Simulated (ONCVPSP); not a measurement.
# Pseudopotential generation for manganese: ONCV, PBE

Aim: build the potential from the settings below, then test how well it stands in for the atom: other configurations, scattering, ghost states and the plane-wave cutoff that it needs.

Method: ONCVPSP 4.0.1.1 (patched build), PBE, scalar-relativistic.

**1. Starting point**

Typed settings, in words:

```
element                 : manganese (Mn, Z = 25)
type                    : optimised norm-conserving Vanderbilt (ONCV)
frozen core             : [Ne]
valence charge          : 15
reference configuration : 3s2 3p6 3d5 4s2
partial waves           : 3s+4s: rc 1.15 bohr, ncon 4, nbas 8, qcut 7.9 1/bohr, 3 projectors, debl 2.2 Ha; 3p: rc 1.25 bohr, ncon 5, nbas 9, qcut 10.3 1/bohr, 3 projectors, debl 2.9 Ha; 3d: rc 1.95 bohr, ncon 4, nbas 9, qcut 8.1 1/bohr, 2 projectors, debl 3.5 Ha
local potential         : polynomial inside 1.10 bohr (lpopt 5, dvloc0 1 Ha)
core correction         : Teter function fitted to the true core (icmod 2), fcfact 0.6
```

An earlier all-electron run gives the scale for the radii.

All-electron outer shells of the reference configuration (PBE, scalar-relativistic, ld1.x):

```csv
shell,level (eV),outermost node (bohr),outermost maximum (bohr)
2p,-630.19,–,0.19
3s,-85.88,0.34,0.74
3p,-54.59,0.31,0.75
3d,-6.77,–,0.76
4s,-5.11,1.05,2.51
4p,-1.37,1.16,3.43
```

**2. The generation run**

Mn.dat

```
# ATOM AND REFERENCE CONFIGURATION
# atsym  z   nc   nv     iexc    psfile
  Mn 25.00    3    4        4      upf
#
#   n    l    f
    1    0    2.00
    2    0    2.00
    2    1    6.00
    3    0    2.00
    3    1    6.00
    3    2    5.00
    4    0    2.00
#
# PSEUDOPOTENTIAL AND OPTIMIZATION
# lmax
    2
#
#   l,   rc,      ep,       ncon, nbas, qcut
    0    1.15    0.00    4    8    7.90
    1    1.25    0.00    5    9   10.30
    2    1.95    0.00    4    9    8.10
#
# LOCAL POTENTIAL
# lloc, lpopt,  rc(5),   dvloc0
    4    5    1.10    1.00
#
# VANDERBILT-KLEINMAN-BYLANDER PROJECTORs
# l, nproj, debl
    0    3    2.20
    1    3    2.90
    2    2    3.50
#
# MODEL CORE CHARGE
# icmod, fcfact, rcfact
    2    0.60    1.10
#
# LOG DERIVATIVE ANALYSIS
# epsh1, epsh2, depsh
   -5.00    5.00    0.04
#
# OUTPUT GRID
# rlmax, drl
    6.00    0.01
#
# TEST CONFIGURATIONS
# ncnf
    4
# nvcnf
#   n    l    f
    4
    3    0    2.00
    3    1    6.00
    3    2    5.00
    4    0    1.00
#
    4
    3    0    2.00
    3    1    6.00
    3    2    5.00
    4    0    0.00
#
    4
    3    0    2.00
    3    1    6.00
    3    2    4.00
    4    0    0.00
#
    4
    3    0    2.00
    3    1    6.00
    3    2    6.00
    4    0    1.00
#
```

Run with:

```sh
$ oncvpsp.x < Mn.dat > Mn.out
```

The output, Mn.out (without the consistency checks and plot data):

```text
ONCVPSP  (Optimized Norm-Conservinng Vanderbilt PSeudopotential)
scalar-relativistic version 4.0.1.1, modified

#   n    l    f        energy (Ha)
    1    0    2.00    -2.3628157E+02
    2    0    2.00    -2.7339599E+01
    2    1    6.00    -2.3159010E+01
    3    0    2.00    -3.1560113E+00
    3    1    6.00    -2.0062648E+00
    3    2    5.00    -2.4883309E-01
    4    0    2.00    -1.8768735E-01

Reference configufation results
  iterations    28
  all-electron total energy (Ha)   -1.15829576D+03

Begin loop to  construct optimized pseudo wave functions
and semi-local pseudopoentials for all angular momenta

   Wellstate for l =  0  n =  5
     eigenvalue =   2.0123
     asymptotic potential =   2.5123
     half-point radius =  2.7554

Calculating optimized projector #   1

 for l=   0

    Fraction of norm inside rc  0.840357
    Optimizing pswf for qcut=   7.90 a_B^-1,  ecut=  31.17 Ha
    Residual kinetic energy error=  7.62D-04 Ha

    Energy error per electron        Cutoff
         Ha          eV             Ha
         0.01000     0.27211       22.37
         0.00100     0.02721       30.35
         0.00010     0.00272      116.27
         0.00001     0.00027      142.17

Calculating optimized projector #   2

 for l=   0

    Fraction of norm inside rc  0.030042
    Optimizing pswf for qcut=   7.90 a_B^-1,  ecut=  31.17 Ha
    Residual kinetic energy error=  1.59D-04 Ha

    Energy error per electron        Cutoff
         Ha          eV             Ha
         0.01000     0.27211        7.87
         0.00100     0.02721       24.96
         0.00010     0.00272       33.41
         0.00001     0.00027       84.93

Calculating optimized projector #   3

 for l=   0

    Fraction of norm inside rc  0.048613
    Optimizing pswf for qcut=   7.90 a_B^-1,  ecut=  31.17 Ha
    Residual kinetic energy error=  6.94D-04 Ha

    Energy error per electron        Cutoff
         Ha          eV             Ha
         0.01000     0.27211       20.29
         0.00100     0.02721       29.91
         0.00010     0.00272       52.11
         0.00001     0.00027       96.98

   Wellstate for l =  1  n =  5
     eigenvalue =   0.8937
     asymptotic potential =   1.3937
     half-point radius =  4.6118

   Wellstate for l =  1  n =  6
     eigenvalue =   3.7937
     asymptotic potential =   4.2937
     half-point radius =  3.2105

Calculating optimized projector #   1

 for l=   1

    Fraction of norm inside rc  0.842651
    Optimizing pswf for qcut=  10.29 a_B^-1,  ecut=  52.97 Ha
    Residual kinetic energy error=  4.24D-06 Ha

    Energy error per electron        Cutoff
         Ha          eV             Ha
         0.01000     0.27211       22.70
         0.00100     0.02721       28.81
         0.00010     0.00272       33.72
         0.00001     0.00027       40.03

Calculating optimized projector #   2

 for l=   1

    Fraction of norm inside rc  0.036562
    Optimizing pswf for qcut=  10.29 a_B^-1,  ecut=  52.97 Ha
    Residual kinetic energy error=  1.30D-06 Ha

    Energy error per electron        Cutoff
         Ha          eV             Ha
         0.01000     0.27211       17.25
         0.00100     0.02721       24.34
         0.00010     0.00272       30.05
         0.00001     0.00027       35.19

Calculating optimized projector #   3

 for l=   1

    Fraction of norm inside rc  0.054726
    Optimizing pswf for qcut=  10.29 a_B^-1,  ecut=  52.97 Ha
    Residual kinetic energy error=  6.42D-06 Ha

    Energy error per electron        Cutoff
         Ha          eV             Ha
         0.01000     0.27211       20.74
         0.00100     0.02721       27.28
         0.00010     0.00272       32.81
         0.00001     0.00027       50.09

   Wellstate for l =  2  n =  6
     eigenvalue =   3.2512
     asymptotic potential =   3.7512
     half-point radius =  3.8787

Calculating optimized projector #   1

 for l=   2

    Fraction of norm inside rc  0.864527
    Optimizing pswf for qcut=   8.11 a_B^-1,  ecut=  32.88 Ha
    Residual kinetic energy error=  3.32D-06 Ha

    Energy error per electron        Cutoff
         Ha          eV             Ha
         0.01000     0.27211       21.74
         0.00100     0.02721       25.80
         0.00010     0.00272       28.84
         0.00001     0.00027       31.39

Calculating optimized projector #   2

 for l=   2

    Fraction of norm inside rc  0.169790
    Optimizing pswf for qcut=   8.11 a_B^-1,  ecut=  32.88 Ha
    Residual kinetic energy error=  1.15D-04 Ha

    Energy error per electron        Cutoff
         Ha          eV             Ha
         0.01000     0.27211       25.06
         0.00100     0.02721       29.21
         0.00010     0.00272       34.79
         0.00001     0.00027       96.31

Construct Vanderbilt / Kleinmman-Bylander projectors

B matrix Hermiticity error, ll=   0
   1   2    2.6454E-04
   1   3   -6.2228E-04
   2   3    7.3634E-05

  Orthonormal projector coefficients -1.8455E+01  1.4045E+01  2.6484E+00

B matrix Hermiticity error, ll=   1
   1   2   -2.5090E-04
   1   3    5.4822E-04
   2   3    9.5464E-05

  Orthonormal projector coefficients  4.0567E+00  5.5602E-01 -4.5463E-01

B matrix Hermiticity error, ll=   2
   1   2    1.7204E-04

  Orthonormal projector coefficients -3.9959E+00 -1.7734E+00

Model core correction analysis
  based on d2Exc/dn_idn_j

d2excae - all-electron derivatives

   -4.286382D-02   -3.953262D-02   -2.770436D-02   -2.037304D-03
   -3.953291D-02   -3.767692D-02   -2.740291D-02   -2.442085D-03
   -2.770488D-02   -2.740321D-02   -2.495667D-02   -7.567417D-03
   -2.037082D-03   -2.441660D-03   -7.565503D-03   -3.080628D-02

d2excps - pseudofunction derivatives with no core correction

   -4.819418D-02   -4.218816D-02   -2.569435D-02   -2.614353D-03
   -4.218932D-02   -4.024967D-02   -2.668190D-02   -2.733361D-03
   -2.569448D-02   -2.668197D-02   -2.707356D-02   -7.206438D-03
   -2.614284D-03   -2.732995D-03   -7.204541D-03   -3.072622D-02

rms 2nd derivative error    1.997595E-03

amplitude prefactor, scale prefactor
   14.2110    1.1369

d2excps - pseudofunction derivatives with core correction

   -4.087240D-02   -3.941050D-02   -2.576844D-02   -2.054872D-03
   -3.941058D-02   -3.862661D-02   -2.681952D-02   -2.513414D-03
   -2.576854D-02   -2.681956D-02   -2.733664D-02   -7.194791D-03
   -2.054668D-03   -2.513029D-03   -7.192896D-03   -3.068458D-02

rms 2nd derivative error    1.090963E-03

Pseudoatom total energy -101.333894

Diagnostic tests using Vanderbilt-Kleinman-Bylander pseudopotentials
  1 or more projectors used as specified by nproj input data

   l    rcore       rmatch      e in        delta e   norm test  slope test

   0   1.1564548   1.1915673  -3.1560113  -0.0000172   1.0001672   1.0001757
   0   1.1564548   1.1915673  -0.1876873   0.0000061   1.0000677   1.0000651
   0   1.1564548   1.1915673   2.0123126   0.0000880   1.0004399   1.0004399

   1   1.2574780   1.2956577  -2.0062648  -0.0000036   1.0001507   1.0001707
   1   1.2574780   1.2956577   0.8937352   0.0000449   1.0003340   1.0003340
   1   1.2574780   1.2956577   3.7937352   0.0002204   1.0003572   1.0003572

   2   1.9577217   2.0171624  -0.2488331  -0.0000011   1.0000591   1.0000649
   2   1.9577217   2.0171624   3.2511669   0.0000139   1.0000802   1.0000802

 Testing for bound ghosts
   n   l    E NL Schr. Eq   E Basis Diag.   E Cutoff

   1   0       -3.156029       -3.155981    261.23
   2   0       -0.187681        0.121625    261.23

   2   1       -2.006268       -2.006163    316.61

   3   2       -0.248834       -0.248330    115.77

 Testing for highly-localized positive-energy ghosts
       l    <radius>/rc     E Basis Diag.   E Cutoff

       0        0.983479       23.321979    261.23  WARNING - GHOST(+)

Test configuration 0

   n   l     f        eae           eps        diff
   1   0  2.0000 -236.28156533
   2   0  2.0000  -27.33959878
   2   1  6.0000  -23.15901013
   3   0  2.0000   -3.15601129   -3.15602853   -1.72D-05
   3   1  6.0000   -2.00626481   -2.00626846   -3.65D-06
   3   2  5.0000   -0.24883309   -0.24883417   -1.09D-06
   4   0  2.0000   -0.18768735   -0.18768125    6.10D-06

    Total energies and differences
      AE_ref= -1.15829576D+03  AE_tst= -1.15829576D+03  dif=  0.00D+00
      PS_ref= -1.01333894D+02  PS_tst= -1.01333894D+02  dif= -7.11D-14
      PSP excitation error=  7.11D-14

Test configuration 1

   n   l     f        eae           eps        diff
   1   0  2.0000 -236.58646210
   2   0  2.0000  -27.63769634
   2   1  6.0000  -23.45768062
   3   0  2.0000   -3.45823770   -3.45966160   -1.42D-03
   3   1  6.0000   -2.30896586   -2.30991185   -9.46D-04
   3   2  5.0000   -0.54785911   -0.54907522   -1.22D-03
   4   0  1.0000   -0.43650685   -0.43637987    1.27D-04

    Total energies and differences
      AE_ref= -1.15829576D+03  AE_tst= -1.15798646D+03  dif=  3.09D-01
      PS_ref= -1.01333894D+02  PS_tst= -1.01024638D+02  dif=  3.09D-01
      PSP excitation error=  4.03D-05

Test configuration 2

   n   l     f        eae           eps        diff
   1   0  2.0000 -236.94529016
   2   0  2.0000  -27.98656573
   2   1  6.0000  -23.80738106
   3   0  2.0000   -3.81096504   -3.81505664   -4.09D-03
   3   1  6.0000   -2.66172490   -2.66464076   -2.92D-03
   3   2  5.0000   -0.89366356   -0.89693272   -3.27D-03

    Total energies and differences
      AE_ref= -1.15829576D+03  AE_tst= -1.15741322D+03  dif=  8.83D-01
      PS_ref= -1.01333894D+02  PS_tst= -1.00451448D+02  dif=  8.82D-01
      PSP excitation error=  9.40D-05

Test configuration 3

   n   l     f        eae           eps        diff
   1   0  2.0000 -237.63747944
   2   0  2.0000  -28.70325357
   2   1  6.0000  -24.52193477
   3   0  2.0000   -4.47717876   -4.47170312    5.48D-03
   3   1  6.0000   -3.31818261   -3.31312762    5.05D-03
   3   2  4.0000   -1.51418555   -1.50172400    1.25D-02

    Total energies and differences
      AE_ref= -1.15829576D+03  AE_tst= -1.15621816D+03  dif=  2.08D+00
      PS_ref= -1.01333894D+02  PS_tst= -9.92592325D+01  dif=  2.07D+00
      PSP excitation error=  2.93D-03

Test configuration 4

   n   l     f        eae           eps        diff
   1   0  2.0000 -236.12811541
   2   0  2.0000  -27.16457790
   2   1  6.0000  -22.98603441
   3   0  2.0000   -2.99934911   -3.00040652   -1.06D-03
   3   1  6.0000   -1.85485360   -1.85446846    3.85D-04
   3   2  6.0000   -0.12399283   -0.12572093   -1.73D-03
   4   0  1.0000   -0.15189843   -0.15042019    1.48D-03

    Total energies and differences
      AE_ref= -1.15829576D+03  AE_tst= -1.15830893D+03  dif= -1.32D-02
      PS_ref= -1.01333894D+02  PS_tst= -1.01349210D+02  dif= -1.53D-02
      PSP excitation error=  2.15D-03
```

Run time: 7.6 s. Hardware: 1 thread of Neoverse-N1, shared host.

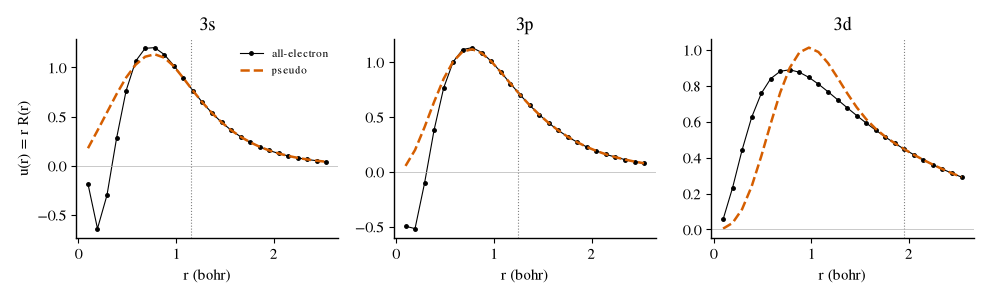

All-electron and pseudo partial waves (3s, 3p, 3d), with the matching radii dotted. The curves join 26 sampled radii, too few to resolve the innermost nodes.

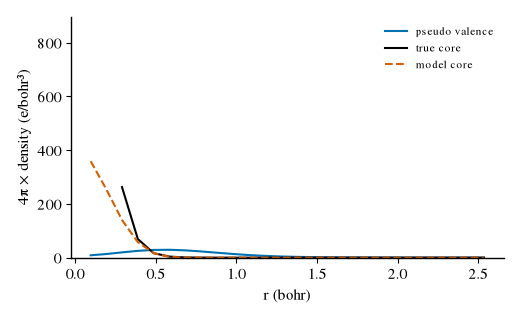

Valence density, true core and model core. The true core is left out near the nucleus, where the program caps it.

**3. The configuration tests of the same run**

Energies count from the reference configuration 3s2 3p6 3d5 4s2; the error is all-electron less pseudo.

| valence configuration | charge | ΔE all-electron (eV) | error AE − PS (meV) |
| --- | --- | --- | --- |
| 3s2 3p6 3d5 4s1 | +1 | 8.416 | +1.1 |
| 3s2 3p6 3d5 4s0 | +2 | 24.015 | +2.6 |
| 3s2 3p6 3d4 4s0 | +3 | 56.534 | +80 |
| 3s2 3p6 3d6 4s1 | 0 | -0.358 | +59 |

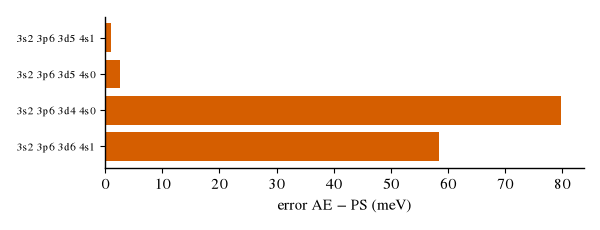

Error of the potential in each test configuration.

**4. Logarithmic derivatives**

Taken from the files of the generation run. The phase is arctan(r·R′/R) of the radial function R, unwrapped, with energies in Ha. A pole is an energy at which the radial function vanishes at the test radius. The pseudo phase is shifted by a multiple of π to meet the all-electron one at the reference energy. Levels narrower than the energy grid can be missing from the poles. The last column is the largest difference on the grid between −0.5 and +0.5 Ha.

```tsv
channel	radius (bohr)	reference (Ha)	poles AE	poles PS	window around the reference with phases within 0.05 rad (Ha)	largest difference near zero (rad)
s	1.17	-0.19	-1.43	-1.43	the whole range	0.000
p	1.27	-2.01	-0.76	-0.76	the whole range	0.000
d	1.98	-0.25	-0.00, 4.10	-0.00, 4.11	the whole range	0.003
```

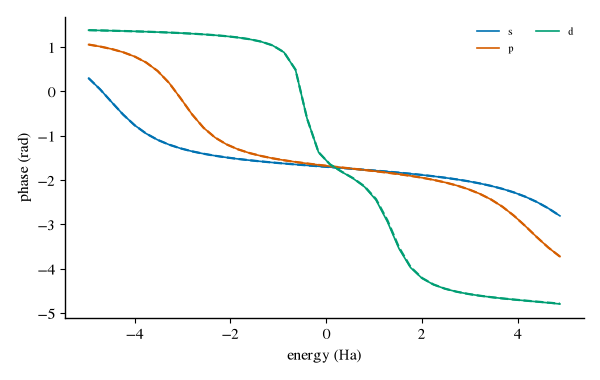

All-electron (solid) and pseudo (dashed) phases against energy.

**5. Convergence and ghost test**

From the same output: the cutoffs (Ha) at which the residual kinetic energy of the hardest occupied pseudo-wave falls to 1 and 0.1 mHa per electron are 30 Ha and 116 Ha.

The program's own ghost test: no bound ghost flagged; GHOST(+) flagged for s at 634.6 eV.

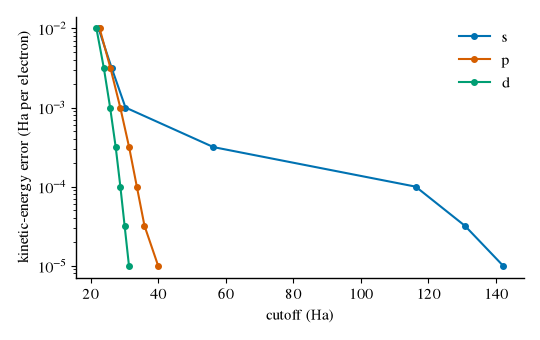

Convergence profile of the first projector's wave in each channel.

**6. Outcome**

| quantity | value |
| --- | --- |
| cutoffs for 1 and 0.1 mHa per electron, occupied waves | 30 Ha and 116 Ha |
| bound ghosts | none found |
| GHOST(+) flags | s at 635 eV |
| largest test error (AE − PS) | +80 meV, for 3s2 3p6 3d4 4s0 |
| largest phase difference near zero energy, channels read | 0.003 rad |
| rms error of d²Exc/dn², without and with the model core | 2.00 and 1.09 mHa |

**Reading.** The worst unpolarised test, 3s2 3p6 3d4 4s0, is off by 80 meV on 56.5 eV; by total energies transferability rates as fair. That test lies far up in energy; among those under 40 eV, nearer to bonding, the largest error is 59 meV. It counts as of middling hardness, with 30 Ha needed at the looser tolerance. The tighter tolerance needs 116 Ha, and converged work needs a cutoff nearer that. It is free of bound ghosts as far as tested. Near zero energy the phases of the channels with partial waves agree within 0.003 rad. The program also flags highly localised states, GHOST(+) (s).
